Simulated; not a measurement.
C₂H₁₁NOSi₃

Input

```
crystal:
  periodic: [false, false, false]
  atoms:
    - {symbol: C, position_ang: [-1.233442, 0.790907, 1.156192]}
    - {symbol: C, position_ang: [0.682238, -0.680287, -0.726426]}
    - {symbol: "N", position_ang: [-3.887693, 0.596860, -0.051022]}
    - {symbol: O, position_ang: [-1.700458, 0.614079, -1.707480]}
    - {symbol: Si, position_ang: [-2.316856, 1.264400, -0.300709]}
    - {symbol: Si, position_ang: [0.578723, 0.581357, 0.674012]}
    - {symbol: Si, position_ang: [-0.315246, -0.146761, -2.228462]}
    - {symbol: H, position_ang: [-4.264239, 0.563915, 0.891298]}
    - {symbol: H, position_ang: [-4.629432, 0.773079, -0.722773]}
    - {symbol: H, position_ang: [-2.287938, 2.746272, -0.502123]}
    - {symbol: H, position_ang: [-1.591276, -0.175429, 1.559114]}
    - {symbol: H, position_ang: [-1.322610, 1.536491, 1.966321]}
    - {symbol: H, position_ang: [1.123634, 1.893382, 0.197043]}
    - {symbol: H, position_ang: [1.398291, 0.147717, 1.849794]}
    - {symbol: H, position_ang: [1.735426, -0.846647, -1.015432]}
    - {symbol: H, position_ang: [0.296225, -1.645967, -0.350742]}
    - {symbol: H, position_ang: [-0.699755, -1.311386, -3.079665]}
    - {symbol: H, position_ang: [0.493537, 0.802244, -3.052224]}
basis:
  gaussian:
    orbitals: def2-SVPD
hamiltonian:
  xc: {name: PBE0}
output: {forces: true, orbitals: {seedname: orbitals}}
```

Launched as:

```sh
dft run input.yaml --threads 4 --pin off --max-ram 7830MiB --events-out events.jsonl --progress --plain --runs-dir runs
```

Geometry: r2SCAN-D4/def2-SVP.

These are results of an electronic-structure code, isolated molecule in a Gaussian basis; Kohn-Sham density functional theory, functional PBE0, not measurements.

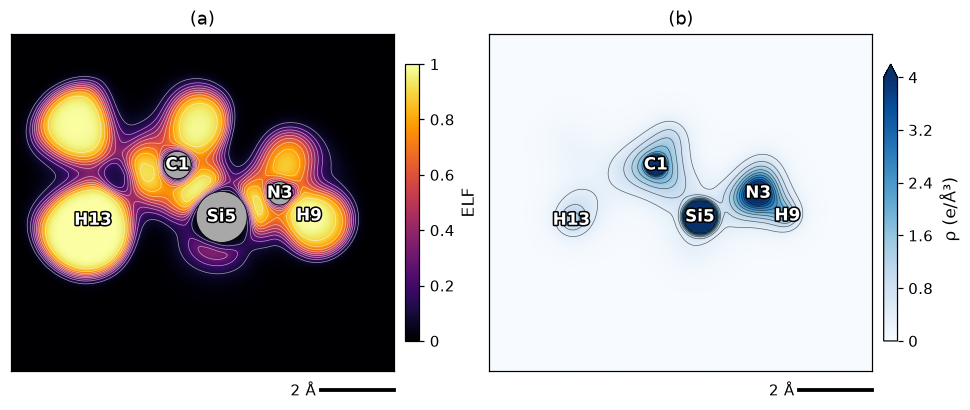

Figure 1. (a) electron localisation function; (b) electron density on the plane of atoms Si5, N3 and H9. Grey discs cover the atomic cores in the ELF map.

Q: What do the fields say about this system?

A: The plane passes through C, N, Si and H nuclei.
Si–N (1.72 Å): ρ at the midpoint is about 1.1 e/Å³; the ELF peaks at about 0.95 between the atoms (a shared but strongly polarised pair).
C–Si (1.88 Å): ρ is about 0.95 e/Å³ halfway; the ELF peaks at about 0.95 between the atoms (localised, covalent bonding).
N–H (1.02 Å): ρ is about 2.8 e/Å³ halfway; the ELF climbs to about 1 towards the hydrogen, as it does in any bond to H; an ordinary covalent bond to hydrogen.

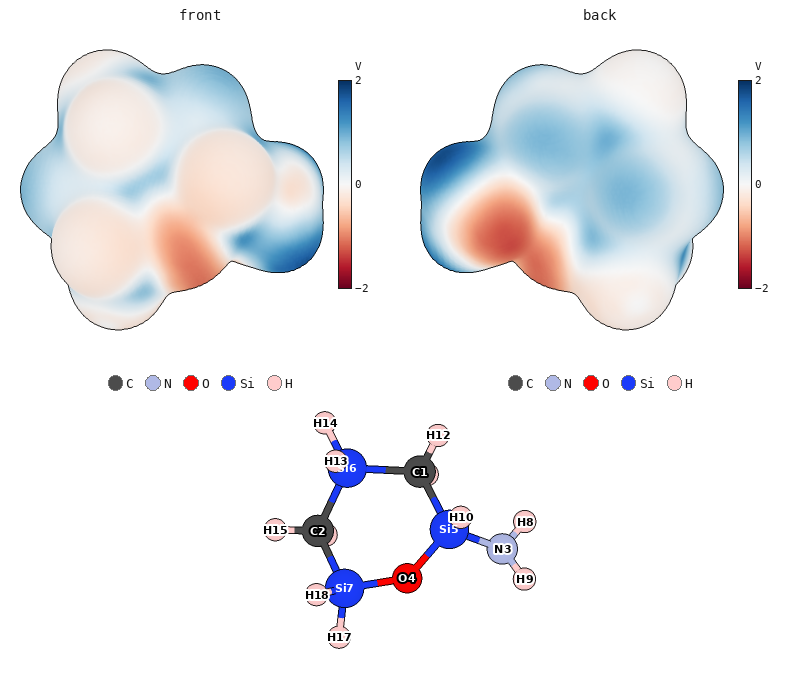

Figure 2. The molecular electrostatic potential painted on the density surface at 0.002 e/bohr³, seen from the front and from behind; red is negative and blue positive. The bare structure is drawn below in the same view.

Q: Where is the surface potential most negative and most positive?

A: The most negative region (about −1.3 V) lies over N3, the most positive (about +1.7 V) over H8 and H9. N3 is a likely acceptor of a hydrogen bond.

Q: How polar is the molecule by this calculation?

A: Its dipole moment is 1.77 D.

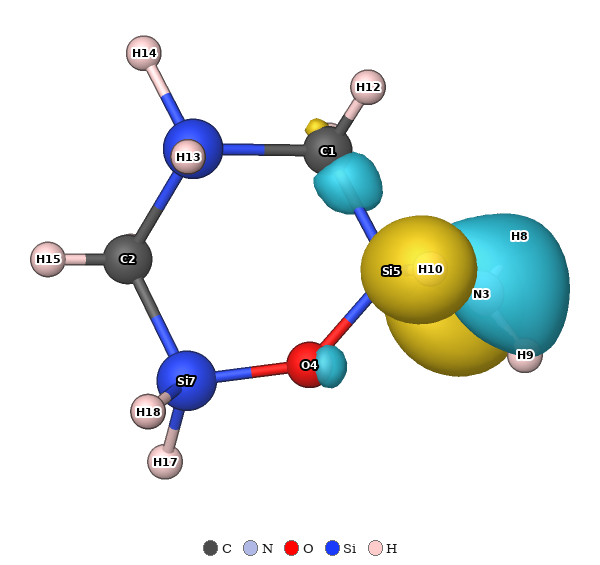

Figure 3. The HOMO at ±0.15 Å⁻³ᐟ² (yellow and cyan are the two phases), seen across its widest extent.

Q: What is the character of this orbital?

A: By Hirshfeld shares it lies mainly on N3 (about 60 %), Si5 (about 15 %) and H10 (about 10 %). Its energy is −7.54 eV.

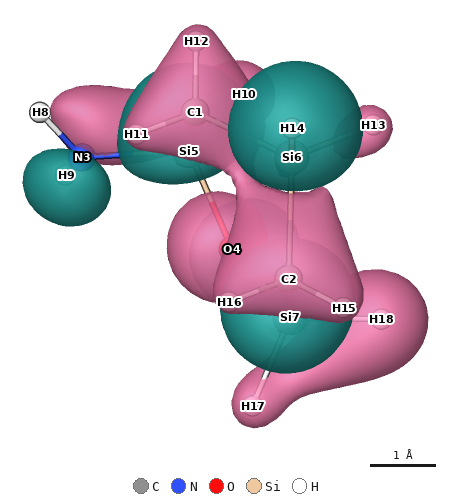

Figure 4. The HOMO−1 at ±0.08 Å⁻³ᐟ² (teal and pink are the two phases), seen at an oblique angle.

Q: Describe this orbital and give its energy.

A: By Hirshfeld shares it lies mainly on O4 (about 20 %), C2 (about 15 %), C1 (about 10 %), H14 (about 10 %), Si7 (about 10 %) and Si6 (about 10 %). Its energy is −8.07 eV.

The run behind this (18 atoms in its input) took 11 s of wall time on 4 threads of Arm Neoverse V1. The host was shared with other jobs. The program was a development build.
